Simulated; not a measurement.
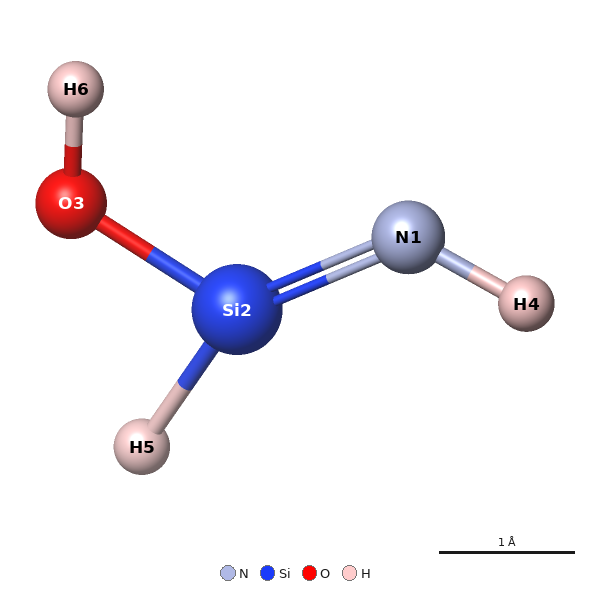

Simulated data, not a measurement (program: the program).

The atoms are numbered. Geometry: moved along internal coordinates away from the minimum.

What are the angles Si2–N1–H4, N1–Si2–O3, N1–Si2–H5, O3–Si2–H5, Si2–O3–H6?

```csv
angle,degrees
Si2–N1–H4,125.0
N1–Si2–O3,121.0
N1–Si2–H5,152.1
O3–Si2–H5,86.9
Si2–O3–H6,115.1
```

Run time: the PBE-D4/def2-TZVPP run behind this (6 atoms in its input) took 1.9 s of wall time on 2 threads (processor not recorded). The program was a development build.
